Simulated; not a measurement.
# TaPb: one candidate of a structure search

Where does this trial cell of TaPb go when cell and atoms are let free?

Program: an electronic-structure code. Level of theory: DFT PBE, scalar-relativistic, plane waves, PAW. These are calculated values, not measurements.

3 further runs of the same task are left out: 2 that didn't finish, 1 set aside as unsound or not needed.

### 1 The starting structure

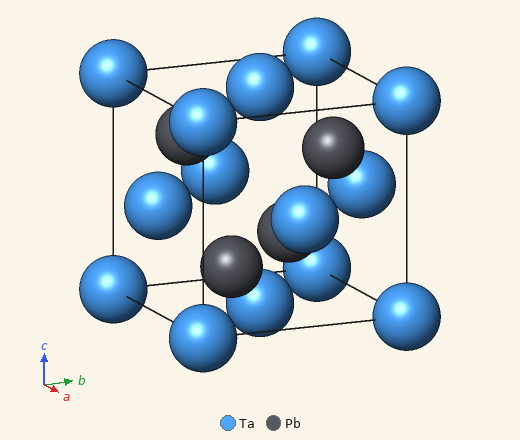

The starting structure, seen slightly off an axis (tantalum blue, lead dark grey). Atoms on the faces are drawn again on the opposite ones. The cell drawn here is the conventional one.

Structure file:

```cif
data_structure
_symmetry_space_group_name_H-M 'F-43m'
_symmetry_Int_Tables_number 216
_cell_length_a 5.5965
_cell_length_b 5.5965
_cell_length_c 5.5965
_cell_angle_alpha 90.000
_cell_angle_beta 90.000
_cell_angle_gamma 90.000
_cell_volume 175.29
loop_
_atom_site_label
_atom_site_type_symbol
_atom_site_symmetry_multiplicity
_atom_site_Wyckoff_symbol
_atom_site_fract_x
_atom_site_fract_y
_atom_site_fract_z
_atom_site_occupancy
Ta1 Ta 4 a 0.00000 0.00000 0.00000 1
Pb1 Pb 4 d 0.25000 0.25000 0.75000 1
```

The cell is invented: species swapped into a database cell of BeSe (F-43m, No. 216), with Ta on the Be sites and Pb on the Se sites. Lengths come from tabulated atomic sizes and are only a guess.

### 2 Probe: one point on a coarse mesh

input.yaml

```yaml
crystal:
  lattice:
    - [0.0, 2.79826426, 2.79826426]
    - [2.79826426, 0.0, 2.79826426]
    - [2.79826426, 2.79826426, 0.0]
  atoms:
    - { symbol: Ta, position: [0.0, 0.0, 0.0] }
    - { symbol: Pb, position: [0.25, 0.25, 0.25] }
basis:
  ecutwfc: 420
kpoints:
  mp_grid: { grid: [6, 6, 6] }
hamiltonian:
  xc: pbe
scf:
  occupations: { method: gaussian, width: 0.1 }
  lower_state_search: "off"
output:
  forces: true
  stress: true
  eigenvalues: true
```

Run with:

```bash
$ dft run input.yaml --threads 1 --pin off --max-ram 2560MiB --backend cpu --events-out ev --progress --plain --runs-dir out
```

The program printed, cut to the lines that bear on the results:

```text
[...]
SCF converged after 7 iterations
Free energy (F): -21831.832232 eV
[...]
E sigma→0 (E₀):  -21831.826235 eV
Entropy (-TS):   -0.011994 eV (-5.997 meV/atom)
Fermi energy:    15.590368 eV
[...]
--- Forces (eV/Å), atoms counted from 1 ---
  atom   1  Ta     0.00000000    -0.00000000    -0.00000000
  atom   2  Pb    -0.00000000     0.00000000     0.00000000
[...]
--- Stress (GPa, compression-positive) ---
       62.845385      -0.000000      -0.000000
        0.000000      62.845385       0.000000
       -0.000000       0.000000      62.845385
  P = ⅓ Tr σ = 62.8454 GPa (628.454 kbar)
--- Band table (eV; the first three rows and the last of 16) ---
  k-point 0: bands = ["-52.7438", "-19.5158", "-19.5158", "-19.5158", "-1.8985", "-1.8985", "-1.8621", "-1.8621", "-1.8621", "3.6489", "12.8730", "12.8730", "12.8730", "16.2273", "16.2273", "20.2393", "23.9918", "23.9918"]
[...]
```

Wall time 1.1 s (1 thread of Intel Xeon Platinum 8488C (Sapphire Rapids), shared host); peak memory 0.36 GiB.

From the probe: pressure 62.8 GPa, largest force 0.00 eV/Å, gap on this mesh none (metal). A cheap, loose relaxation comes first.

### 3 Coarse relaxation

Changes to input.yaml since step 2:

```diff
@@ -21 +21,6 @@
   eigenvalues: true
+relax:
+  adjacent_minimum: "off"
+  f_tol: 0.04
+  max_steps: 70
+  cell: { stress_tol: 0.4 }
```

Run with:

```bash
$ dft run input.yaml --threads 1 --pin off --max-ram 2560MiB --backend cpu --events-out ev --progress --plain --runs-dir out
```

The program printed:

```text
Warning: RAYON_NUM_THREADS=1 ignored (pool sized by the plan → 1); use --threads N
Engine: dft, x86_64-unknown-linux-gnu
Pseudopotentials: kind: paw
Pseudopotential: Ta, paw, valence charge 13, recommended cutoff 420 eV (normal), Ta.paw
Pseudopotential: Pb, paw, valence charge 14, recommended cutoff 420 eV (normal), Pb.paw
Functional definition: PBE
  parameter kappa = 0.804
  parameter beta = 0.06672455060314922
  exchange = pbe_x(kappa = kappa, mu = beta*pi^2/3)
  correlation = pbe_c(beta = beta)
Crystal: 2 atoms, lattice volume = 43.822 Å³
Basis set: ecut = 420 eV, 869 PW (Γ), exchange–correlation on 54×54×54 points (8 copies of the dense FFT grid, shifted against one another)
Bands: 18, of which v1, the nominal top of the filled ones, is band 14 counted from 1 (13 counted from 0)
Symmetry: 24 space group operations
Space group: F-43m (ITA 216), of the structure as read, at distance tolerance 3.5e-5 Å
k-points: 16 of 216 (time reversal used)
Non-local potential: Ta, projectors of the file, l = 0: 3, l = 1: 2, l = 2: 2, l = 3: 1
Non-local potential: Pb, projectors of the file, l = 0: 2, l = 1: 2, l = 2: 2, l = 3: 2
PAW form: soft (Blöchl's): semilocal exchange-correlation on the pseudo side does not see the compensation charge
PAW one-centre angular grid: Ta, 590 points (default); XC on 64 Gauss nodes
PAW one-centre angular grid: Pb, 590 points (default); XC on 64 Gauss nodes
Initial density: superposition of atomic densities (neutral atoms: chi_scale 0, normalization atom), corrected by the library's trained network
Initial wavefunctions: pseudopotential atomic-orbital guess
Functional: x = pbe(κ = 0.804, μ = 0.2195149727645171), c = pbe(β = 0.06672455060314922)
SCF iter   1: F=—  HF=-21831.835589 eV  |F-HF|=—  |Δ(HF+E_count)|=         —  Δρ=8.95e-3  dr2=2.55e-2  ethr=1.77e-3  ⟨swp⟩=6.3  Hψ=1700  notcnv=0
preconditioner: auto → Kerker (q_TF=auto, 2.517 Å⁻¹)  [metal: Δε(μ)=0.052 eV  Ē_g=14.031 eV  σ=0.100 eV  W_gap=0.28  n_scr=14 (ndim 8)  ℏωp=24.5 eV  f_vac=0.000  D(μ)=2.40/eV (n_scr^D=14)]
SCF iter   2: F=—  HF=-21831.832337 eV  |F-HF|=—  |Δ(HF+E_count)|=   3.25e-3  Δρ=5.30e-3  dr2=8.77e-3  ethr=9.46e-5  ⟨swp⟩=2.0  Hψ=500  notcnv=0
SCF iter   3: F=—  HF=-21831.832118 eV  |F-HF|=—  |Δ(HF+E_count)|=   2.19e-4  Δρ=7.50e-4  dr2=2.40e-4  ethr=3.25e-5  ⟨swp⟩=2.0  Hψ=369  notcnv=0  defer=1
SCF iter   4: F=—  HF=-21831.832215 eV  |F-HF|=—  |Δ(HF+E_count)|=   9.70e-5  Δρ=2.56e-4  dr2=5.14e-5  ethr=8.90e-7  ⟨swp⟩=2.6  Hψ=493  notcnv=0  defer=1
SCF iter   5: F=—  HF=-21831.832230 eV  |F-HF|=—  |Δ(HF+E_count)|=   1.54e-5  Δρ=9.87e-5  dr2=6.84e-6  ethr=1.90e-7  ⟨swp⟩=2.0  Hψ=352  notcnv=0  defer=1
SCF iter   6: F=—  HF=-21831.832232 eV  |F-HF|=—  |Δ(HF+E_count)|=   1.77e-6  Δρ=2.64e-5  dr2=3.81e-7  ethr=2.53e-8  ⟨swp⟩=2.0  Hψ=368  notcnv=0  defer=1
SCF iter   7: F=-21831.832232 eV  HF=-21831.832232 eV  |F-HF|=3.99e-9  |Δ(HF+E_count)|=   1.49e-8  Δρ=4.90e-6  dr2=8.69e-9  ethr=3.70e-10  ⟨swp⟩=8.8  Hψ=1388  notcnv=0
SCF 1 converged in 7 iterations: F = -21831.832232 eV  dr2 = 8.69e-9
relax step   1: F+E_penalty+E_count = -21831.83223193 eV  Δ(F+E_penalty+E_count) = +0.000e0 eV  max|allowed force component| = 2.591e-16 eV/Å  Δτ_max = 0.0000 Å  P = +62.845 GPa  Ω = 43.822 Å³  (7 SCF iters, dr2 threshold 1.00e-7 eV, accepted)
Crystal: 2 atoms, lattice volume = 50.549 Å³
Basis set: ecut = 420 eV, 965 PW (Γ), exchange–correlation on 54×54×54 points (8 copies of the dense FFT grid, shifted against one another)
Initial density: handed on by an earlier stage of this run
Initial wavefunctions: those handed on with the density
iter 1 solved again at ethr=7.50e-4 eV; its pass at ethr=3.10e-3 eV (dr2=2.02e-1 eV) is discarded
SCF iter   1: F=—  HF=-21833.761519 eV  |F-HF|=—  |Δ(HF+E_count)|=         —  Δρ=1.40e-2  dr2=2.06e-1  ethr=7.50e-4  ⟨swp⟩=1.1  Hψ=2107  notcnv=0
preconditioner: auto → Kerker (q_TF=auto, 2.458 Å⁻¹)  [metal: Δε(μ)=0.062 eV  Ē_g=13.435 eV  σ=0.100 eV  W_gap=0.33  n_scr=14 (ndim 8)  ℏωp=22.8 eV  f_vac=0.002  D(μ)=2.34/eV (n_scr^D=14)]
SCF iter   2: F=—  HF=-21833.714271 eV  |F-HF|=—  |Δ(HF+E_count)|=   4.72e-2  Δρ=6.11e-3  dr2=3.73e-2  ethr=7.50e-4  ⟨swp⟩=2.5  Hψ=412  notcnv=0
SCF iter   3: F=—  HF=-21833.703886 eV  |F-HF|=—  |Δ(HF+E_count)|=   1.04e-2  Δρ=1.40e-3  dr2=8.64e-4  ethr=1.38e-4  ⟨swp⟩=2.2  Hψ=386  notcnv=0
SCF iter   4: F=—  HF=-21833.704100 eV  |F-HF|=—  |Δ(HF+E_count)|=   2.14e-4  Δρ=3.37e-4  dr2=8.96e-5  ethr=3.20e-6  ⟨swp⟩=3.0  Hψ=538  notcnv=0
SCF iter   5: F=—  HF=-21833.704126 eV  |F-HF|=—  |Δ(HF+E_count)|=   2.61e-5  Δρ=1.53e-4  dr2=1.37e-5  ethr=3.32e-7  ⟨swp⟩=2.9  Hψ=466  notcnv=0
SCF iter   6: F=—  HF=-21833.704130 eV  |F-HF|=—  |Δ(HF+E_count)|=   3.93e-6  Δρ=4.54e-5  dr2=2.22e-6  ethr=5.06e-8  ⟨swp⟩=2.6  Hψ=434  notcnv=0
SCF iter   7: F=-21833.704130 eV  HF=-21833.704130 eV  |F-HF|=1.49e-8  |Δ(HF+E_count)|=   6.83e-7  Δρ=1.22e-5  dr2=8.26e-8  ethr=7.41e-10  ⟨swp⟩=5.8  Hψ=1398  notcnv=0
SCF 2 converged in 7 iterations: F = -21833.704130 eV  dr2 = 8.26e-8
relax step   2: F+E_penalty+E_count = -21833.70413031 eV  Δ(F+E_penalty+E_count) = -1.872e0 eV  max|allowed force component| = 2.267e-16 eV/Å  Δτ_max = 0.0000 Å  P = +29.891 GPa  Ω = 50.549 Å³  energy of the carried Pulay correction = -1.614e-3 eV  (7 SCF iters, dr2 threshold 2.00e-7 eV, accepted)
Crystal: 2 atoms, lattice volume = 57.931 Å³
Basis set: ecut = 420 eV, 1139 PW (Γ), exchange–correlation on 54×54×54 points (8 copies of the dense FFT grid, shifted against one another)
iter 1 solved again at ethr=5.04e-4 eV; its pass at ethr=3.10e-3 eV (dr2=1.36e-1 eV) is discarded
SCF iter   1: F=—  HF=-21834.628501 eV  |F-HF|=—  |Δ(HF+E_count)|=         —  Δρ=1.06e-2  dr2=1.38e-1  ethr=5.04e-4  ⟨swp⟩=1.0  Hψ=2021  notcnv=0
preconditioner: auto → Kerker (q_TF=auto, 2.402 Å⁻¹)  [metal: Δε(μ)=0.051 eV  Ē_g=12.684 eV  σ=0.100 eV  W_gap=0.28  n_scr=14 (ndim 8)  ℏωp=21.3 eV  f_vac=0.007  D(μ)=2.49/eV (n_scr^D=14)]
SCF iter   2: F=—  HF=-21834.598424 eV  |F-HF|=—  |Δ(HF+E_count)|=   3.01e-2  Δρ=4.39e-3  dr2=2.09e-2  ethr=5.04e-4  ⟨swp⟩=2.1  Hψ=396  notcnv=0
SCF iter   3: F=—  HF=-21834.593752 eV  |F-HF|=—  |Δ(HF+E_count)|=   4.67e-3  Δρ=1.22e-3  dr2=6.77e-4  ethr=7.74e-5  ⟨swp⟩=2.0  Hψ=345  notcnv=0
SCF iter   4: F=—  HF=-21834.594025 eV  |F-HF|=—  |Δ(HF+E_count)|=   2.73e-4  Δρ=2.74e-4  dr2=7.78e-5  ethr=2.51e-6  ⟨swp⟩=3.0  Hψ=522  notcnv=0
SCF iter   5: F=—  HF=-21834.594057 eV  |F-HF|=—  |Δ(HF+E_count)|=   3.18e-5  Δρ=1.25e-4  dr2=1.31e-5  ethr=2.88e-7  ⟨swp⟩=2.8  Hψ=458  notcnv=0
SCF iter   6: F=—  HF=-21834.594063 eV  |F-HF|=—  |Δ(HF+E_count)|=   6.62e-6  Δρ=3.93e-5  dr2=1.84e-6  ethr=4.84e-8  ⟨swp⟩=2.2  Hψ=368  notcnv=0
SCF iter   7: F=-21834.594064 eV  HF=-21834.594064 eV  |F-HF|=3.91e-8  |Δ(HF+E_count)|=   5.55e-7  Δρ=1.06e-5  dr2=7.59e-8  ethr=7.41e-10  ⟨swp⟩=4.6  Hψ=1386  notcnv=0
SCF 3 converged in 7 iterations: F = -21834.594064 eV  dr2 = 7.59e-8
relax step   3: F+E_penalty+E_count = -21834.59406400 eV  Δ(F+E_penalty+E_count) = -8.899e-1 eV  max|allowed force component| = 2.244e-16 eV/Å  Δτ_max = 0.0000 Å  P = +10.838 GPa  Ω = 57.931 Å³  energy of the carried Pulay correction = -3.141e-3 eV  (7 SCF iters, dr2 threshold 2.00e-7 eV, accepted)
Crystal: 2 atoms, lattice volume = 63.165 Å³
Basis set: ecut = 420 eV, 1243 PW (Γ), exchange–correlation on 54×54×54 points (8 copies of the dense FFT grid, shifted against one another)
iter 1 solved again at ethr=1.40e-4 eV; its pass at ethr=3.10e-3 eV (dr2=3.77e-2 eV) is discarded
SCF iter   1: F=—  HF=-21834.817776 eV  |F-HF|=—  |Δ(HF+E_count)|=         —  Δρ=5.39e-3  dr2=3.83e-2  ethr=1.40e-4  ⟨swp⟩=1.3  Hψ=1899  notcnv=0
preconditioner: auto → Kerker (q_TF=auto, 2.368 Å⁻¹)  [metal: Δε(μ)=0.036 eV  Ē_g=12.180 eV  σ=0.100 eV  W_gap=0.20  n_scr=14 (ndim 8)  ℏωp=20.4 eV  f_vac=0.008  D(μ)=2.68/eV (n_scr^D=14)]
SCF iter   2: F=—  HF=-21834.809919 eV  |F-HF|=—  |Δ(HF+E_count)|=   7.86e-3  Δρ=2.25e-3  dr2=5.01e-3  ethr=1.40e-4  ⟨swp⟩=2.0  Hψ=325  notcnv=0
SCF iter   3: F=—  HF=-21834.809085 eV  |F-HF|=—  |Δ(HF+E_count)|=   8.34e-4  Δρ=7.46e-4  dr2=2.45e-4  ethr=1.85e-5  ⟨swp⟩=2.0  Hψ=345  notcnv=0
SCF iter   4: F=—  HF=-21834.809198 eV  |F-HF|=—  |Δ(HF+E_count)|=   1.14e-4  Δρ=1.47e-4  dr2=2.69e-5  ethr=9.07e-7  ⟨swp⟩=3.0  Hψ=516  notcnv=0
SCF iter   5: F=—  HF=-21834.809212 eV  |F-HF|=—  |Δ(HF+E_count)|=   1.40e-5  Δρ=6.74e-5  dr2=4.81e-6  ethr=9.96e-8  ⟨swp⟩=2.6  Hψ=420  notcnv=0
SCF iter   6: F=—  HF=-21834.809215 eV  |F-HF|=—  |Δ(HF+E_count)|=   3.00e-6  Δρ=2.19e-5  dr2=5.89e-7  ethr=1.78e-8  ⟨swp⟩=2.3  Hψ=380  notcnv=0
SCF iter   7: F=-21834.809216 eV  HF=-21834.809216 eV  |F-HF|=1.96e-8  |Δ(HF+E_count)|=   2.02e-7  Δρ=6.95e-6  dr2=3.76e-8  ethr=7.41e-10  ⟨swp⟩=6.4  Hψ=1266  notcnv=0
SCF 4 converged in 7 iterations: F = -21834.809216 eV  dr2 = 3.76e-8
relax step   4: F+E_penalty+E_count = -21834.80921567 eV  Δ(F+E_penalty+E_count) = -2.152e-1 eV  max|allowed force component| = 2.359e-16 eV/Å  Δτ_max = 0.0000 Å  P = +2.933 GPa  Ω = 63.165 Å³  energy of the carried Pulay correction = -4.099e-3 eV  (7 SCF iters, dr2 threshold 2.00e-7 eV, accepted)
Crystal: 2 atoms, lattice volume = 66.033 Å³
iter 1 solved again at ethr=2.83e-5 eV; its pass at ethr=3.10e-3 eV (dr2=7.63e-3 eV) is discarded
SCF iter   1: F=—  HF=-21834.833383 eV  |F-HF|=—  |Δ(HF+E_count)|=         —  Δρ=2.43e-3  dr2=7.73e-3  ethr=2.83e-5  ⟨swp⟩=1.3  Hψ=1806  notcnv=0
preconditioner: auto → Kerker (q_TF=auto, 2.350 Å⁻¹)  [metal: Δε(μ)=0.027 eV  Ē_g=11.929 eV  σ=0.100 eV  W_gap=0.15  n_scr=14 (ndim 8)  ℏωp=19.9 eV  f_vac=0.010  D(μ)=2.81/eV (n_scr^D=26)]
SCF iter   2: F=—  HF=-21834.831887 eV  |F-HF|=—  |Δ(HF+E_count)|=   1.50e-3  Δρ=1.05e-3  dr2=9.29e-4  ethr=2.83e-5  ⟨swp⟩=2.0  Hψ=327  notcnv=0
SCF iter   3: F=—  HF=-21834.831779 eV  |F-HF|=—  |Δ(HF+E_count)|=   1.08e-4  Δρ=3.80e-4  dr2=6.17e-5  ethr=3.44e-6  ⟨swp⟩=2.1  Hψ=352  notcnv=0
SCF iter   4: F=—  HF=-21834.831817 eV  |F-HF|=—  |Δ(HF+E_count)|=   3.83e-5  Δρ=6.77e-5  dr2=6.27e-6  ethr=2.29e-7  ⟨swp⟩=2.1  Hψ=385  notcnv=0
SCF iter   5: F=—  HF=-21834.831821 eV  |F-HF|=—  |Δ(HF+E_count)|=   3.59e-6  Δρ=2.90e-5  dr2=1.20e-6  ethr=2.32e-8  ⟨swp⟩=2.1  Hψ=343  notcnv=0
SCF iter   6: F=-21834.831822 eV  HF=-21834.831822 eV  |F-HF|=1.23e-8  |Δ(HF+E_count)|=   8.30e-7  Δρ=7.80e-6  dr2=6.03e-8  ethr=7.41e-10  ⟨swp⟩=4.1  Hψ=1245  notcnv=0
SCF 5 converged in 6 iterations: F = -21834.831822 eV  dr2 = 6.03e-8
relax step   5: F+E_penalty+E_count = -21834.83182165 eV  Δ(F+E_penalty+E_count) = -2.261e-2 eV  max|allowed force component| = 2.197e-16 eV/Å  Δτ_max = 0.0000 Å  P = -0.245 GPa  Ω = 66.033 Å³  energy of the carried Pulay correction = -4.586e-3 eV  (6 SCF iters, dr2 threshold 2.00e-7 eV, accepted)
Basis set: ecut = 420 eV, 1243 PW (Γ), exchange–correlation on 64×64×64 points (8 copies of the dense FFT grid, shifted against one another)
Initial wavefunctions: pseudopotential atomic-orbital guess (no wavefunctions were taken with the density)
iter 1 solved again at ethr=7.27e-7 eV; its pass at ethr=3.10e-3 eV (dr2=1.96e-4 eV) is discarded
SCF iter   1: F=—  HF=-21834.850300 eV  |F-HF|=—  |Δ(HF+E_count)|=         —  Δρ=1.06e-3  dr2=1.75e-4  ethr=7.27e-7  ⟨swp⟩=2.4  Hψ=2164  notcnv=0
preconditioner: auto → Kerker (q_TF=auto, 2.350 Å⁻¹)  [metal: Δε(μ)=0.025 eV  Ē_g=11.866 eV  σ=0.100 eV  W_gap=0.14  n_scr=14 (ndim 8)  ℏωp=19.9 eV  f_vac=0.007  D(μ)=2.84/eV (n_scr^D=26)]
SCF iter   2: F=—  HF=-21834.851710 eV  |F-HF|=—  |Δ(HF+E_count)|=   1.41e-3  Δρ=5.22e-4  dr2=3.52e-5  ethr=6.50e-7  ⟨swp⟩=2.7  Hψ=431  notcnv=0
SCF iter   3: F=—  HF=-21834.852202 eV  |F-HF|=—  |Δ(HF+E_count)|=   4.92e-4  Δρ=7.01e-5  dr2=6.96e-7  ethr=1.30e-7  ⟨swp⟩=2.0  Hψ=400  notcnv=0
SCF iter   4: F=—  HF=-21834.852210 eV  |F-HF|=—  |Δ(HF+E_count)|=   8.76e-6  Δρ=6.88e-6  dr2=3.12e-8  ethr=2.58e-9  ⟨swp⟩=2.1  Hψ=364  notcnv=0
SCF iter   5: F=—  HF=-21834.852210 eV  |F-HF|=—  |Δ(HF+E_count)|=   1.75e-9  Δρ=2.02e-6  dr2=3.99e-9  ethr=1.16e-10  ⟨swp⟩=2.0  Hψ=441  notcnv=0
SCF iter   6: F=-21834.852210 eV  HF=-21834.852210 eV  |F-HF|=1.75e-10  |Δ(HF+E_count)|=  1.13e-10  Δρ=8.94e-7  dr2=1.18e-9  ethr=4.74e-12  ⟨swp⟩=5.4  Hψ=1047  notcnv=0
SCF 6 converged in 6 iterations: F = -21834.852210 eV  dr2 = 1.18e-9
relax step   6: F+E_penalty+E_count = -21834.85221045 eV  Δ(F+E_penalty+E_count) = -2.039e-2 eV  max|allowed force component| = 2.151e-16 eV/Å  Δτ_max = 0.0000 Å  P = +0.265 GPa  Ω = 66.033 Å³  stress off target by 2.65e-1 GPa  SCF on the basis re-selected at this cell (its energy is not comparable with the rows above)  (6 SCF iters)
basis re-selected at this cell: Δ(F+E_penalty+E_count) = -2.039e-2 eV, ΔP = +0.510 GPa vs the last step (what re-selecting the basis moved, of the pressure what is left beyond the Pulay correction that the steps carried, after the strain that the cell walked since its last selection, with what the two solves' SCF thresholds leave and, on support functions, any second-order correction that the steps lacked; it is no measure of the basis error at this ecutwfc). The dense FFT grid was sized anew with the basis: this SCF ran on 32×32×32 points, the steps before it on 27×27×27, so part of this shift can come from that change (see relax.cell in the input reference). This SCF's stress stands 2.65e-1 GPa from its target on what of the cell is left free (relax.cell.stress_tol is 4.00e-1 GPa) and its largest allowed force component is 2.15e-16 eV/Å (relax.f_tol is 4.00e-2 eV/Å): within both
SCF converged after 6 iterations
Free energy (F): -21834.852210 eV
Harris-Foulkes:  -21834.852210 eV  (|F-HF|=1.75e-10)
Internal energy: -21834.838018 eV  (E = F + TS)
E sigma→0 (E₀):  -21834.845114 eV
Entropy (-TS):   -0.014192 eV (-7.096 meV/atom)
Fermi energy:    9.117608 eV
--- Per-component energies (eV) ---
  E_band       = -298.273585
  E_kinetic    = 655.177675
  E_local      = -2282.953260  (includes V_loc(G=0)·N_el)
  E_nonlocal   = 363.654228
  E_hartree    = 875.968761
  E_xc         = -434.948665
  E_vxc        = -331.244444  (∫ρ·V_xc dr)
  E_paw        = -18806.299921  (= ΣΔE_a)
  E_vpaw       = -454.844779  (= ΣTr[D̂ρ^β])
  E_aug_tail   = 0.000193  (compensation charges beyond the density's cutoff)
  E_ewald      = -2205.437030
  E_smearing   = -0.014192  (= −TS)
  E_closure    = 0.000000  (closes the sum)
  Σ components = -21834.852210   (vs F -21834.852210, Δ=0.00e0)
--- Forces (eV/Å), atoms counted from 1 ---
  atom   1  Ta     0.00000000    -0.00000000    -0.00000000
  atom   2  Pb     0.00000000     0.00000000     0.00000000
  max |Σ_I F_I| component: 8.79e-17 eV/Å
--- Stress (GPa, compression-positive) ---
        0.264539      -0.000000      -0.000000
       -0.000000       0.264539       0.000000
       -0.000000      -0.000000       0.264539
  P = ⅓ Tr σ = 0.2645 GPa (2.645 kbar)
--- Band table (eV; the first three rows and the last of 16) ---
  k-point 0: bands = ["-59.8331", "-26.3072", "-26.3072", "-26.3072", "-7.3014", "-7.3014", "-7.3014", "-7.2432", "-7.2432", "-0.6503", "7.2641", "7.2641", "7.2641", "9.4556", "9.4556", "11.7410", "15.6071", "15.6071"]
  k-point 1: bands = ["-59.8331", "-26.3091", "-26.3074", "-26.3074", "-7.3103", "-7.3030", "-7.3030", "-7.2398", "-7.2398", "-0.4195", "6.7810", "7.3674", "7.3674", "9.3918", "9.3918", "12.1079", "13.3472", "14.5984"]
  k-point 2: bands = ["-59.8330", "-26.3126", "-26.3076", "-26.3076", "-7.3283", "-7.3038", "-7.3038", "-7.2352", "-7.2352", "0.1156", "6.0388", "7.5249", "7.5249", "9.4461", "9.4461", "10.4222", "13.3441", "13.3441"]
  k-point 15: bands = ["-59.8329", "-26.3140", "-26.3100", "-26.3086", "-7.3414", "-7.3145", "-7.3050", "-7.2378", "-7.2208", "0.8477", "5.8155", "7.2119", "8.4621", "8.5937", "9.5571", "9.5972", "10.4419", "11.2577"]
--- Relaxed structure (5 steps of the walk, 5 accepted, 1 SCFs on fresh bases) ---
  F+E_penalty+E_count = -21834.85221045 eV   max|allowed force component| = 2.151e-16 eV/Å   (the final SCF, on the basis selected at the relaxed cell)
  cell:  # Å, volume = 66.0329 Å³
    - [7.522793200063529e-33, 3.208067776309344, 3.208067776309344]
    - [3.208067776309344, 5.554331137940473e-33, 3.208067776309344]
    - [3.208067776309344, 3.208067776309344, 1.3280188648697739e-32]
  atoms:
    - { symbol: Ta, position: [7.642540197686666e-34, 1.0101631462045506e-33, 6.416579246650622e-34] }
    - { symbol: Pb, position: [0.25, 0.25, 0.25] }
```

Run time: 12 s. Hardware: 1 thread of Intel Xeon Platinum 8488C (Sapphire Rapids), shared host; peak memory 0.41 GiB.

Relaxation path:

```
step  energy from step 1 (eV/cell)  largest force component (eV/Å)  pressure (GPa)  volume (Å³)
   1                        0.0000                          0.0000           62.85        43.82
   2                       -1.8719                          0.0000           29.89        50.55
   3                       -2.7618                          0.0000           10.84        57.93
   4                       -2.9770                          0.0000            2.93        63.17
   5                       -2.9996                          0.0000           -0.25        66.03
   6                       -3.0200                          0.0000            0.26        66.03
```

Step 1 is the start. Step 6 repeats the geometry before it on a plane-wave basis chosen anew for that cell, so its energy need not be comparable with the rows above.

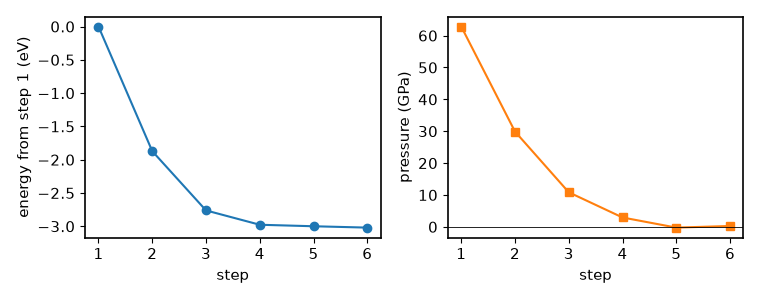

Energy and pressure along the relaxation.

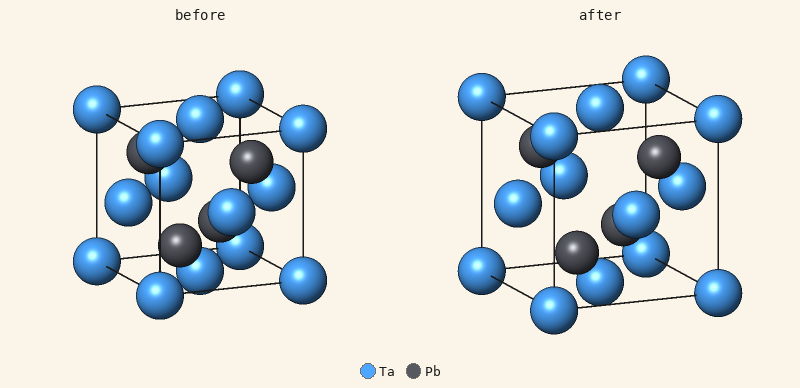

The structure before (left) and after (right) the relaxation, drawn at the same scale.

Lengths and angles in the start's conventional setting:

|  | before | after | change |
| --- | --- | --- | --- |
| a (Å) | 5.597 | 6.416 | +14.6 % |
| b (Å) | 5.597 | 6.416 | +14.6 % |
| c (Å) | 5.597 | 6.416 | +14.6 % |
| volume (Å³/atom) | 21.91 | 33.02 | +50.7 % |
| shortest distance (Å) | 2.423 | 2.778 | +14.6 % |
| space group (0.01 Å) | F-43m | F-43m | same |

Forces and stress were held to the start's 24 operations: a distortion of lower symmetry was not tested.

[end of part 1 of 4]
